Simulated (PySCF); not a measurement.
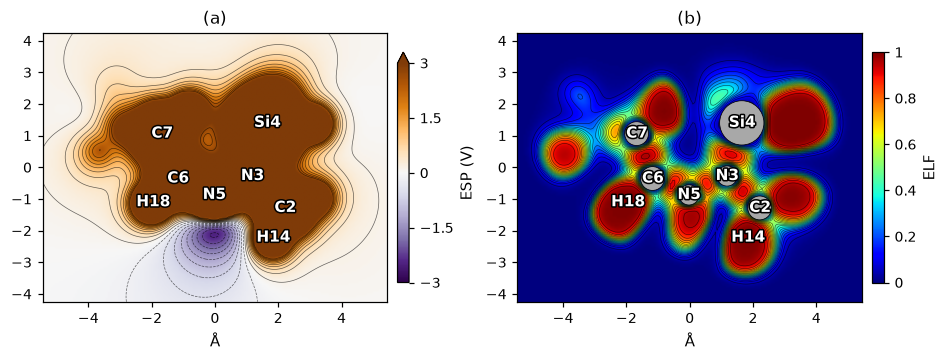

The picture shows: C$_{6}$H$_{16}$N$_{2}$Si. (a) molecular electrostatic potential; (b) ELF on the plane of atoms N5, C6 and C7. Grey discs cover the atomic cores in the ELF map.

Geometry: GFN2-xTB.

Level of theory: PBE0/pcSseg-1, SCF density, gas phase, non-relativistic in PySCF.

The calculation's input:

```
{"job": {"kind": "nmr", "xc": "PBE0", "basis": "pcSseg-1"}, "charge": 0, "multiplicity": 1}
C     -3.317765     0.883103     0.412172
C     -2.585741    -0.312217     1.011357
N     -1.245908    -0.460136     0.458783
Si    -1.052487    -1.280167    -1.065660
N     -0.380254     0.233934     1.220352
C      0.839398     0.489605     1.017530
C      1.797807     0.166158    -0.096527
C      2.722130    -0.971448     0.344681
C      2.610758     1.412795    -0.446032
H     -4.297094     0.994624     0.870716
H     -2.743156     1.789899     0.584863
H     -3.442097     0.747755    -0.660032
H     -3.150504    -1.227857     0.827984
H     -2.475378    -0.172700     2.089145
H     -0.866870    -0.350953    -2.188331
H      0.057752    -2.226945    -0.964308
H     -2.307543    -2.005563    -1.248115
H      1.281867     1.053116     1.834256
H      1.247198    -0.150294    -0.986173
H      3.267650    -0.686119     1.242314
H      3.441689    -1.203666    -0.438212
H      2.146456    -1.867936     0.564850
H      1.953435     2.222730    -0.755758
H      3.184814     1.746518     0.416320
H      3.302909     1.199912    -1.258350
```

Run with:

```sh
OMP_NUM_THREADS=1 python probes_run.py task.json out
```

What does the map show?

- The plane passes through C, N, Si and H nuclei.
- C–N (1.26 Å): the ELF peaks at about 0.90 between the atoms: a short, multiple covalent bond.
- N–N (1.35 Å): the ELF peaks at about 0.90 between the atoms (localised, covalent bonding).
- C–C (1.50 Å): the ELF peaks at about 0.95 between the atoms, as expected for a covalent bond.
- Si–N (1.74 Å): the ELF peaks at about 0.90 between the atoms: a shared but strongly polarised pair.
- C–H (1.09 Å): the ELF climbs to about 1 towards the hydrogen, as it does in any bond to H; a covalent bond by its length.
- The ELF also peaks beside N5, away from the bonds: lone-pair regions.
- Outside the dense part of the molecule the potential is most negative (−2.5 V) near N5.

Timing: the PBE0/pcSseg-1 NMR shielding run behind this (25 atoms in its input) took 66 s of wall time on one thread of Arm Neoverse V1, with a peak memory of 1.1 GiB. The host was shared with other jobs.
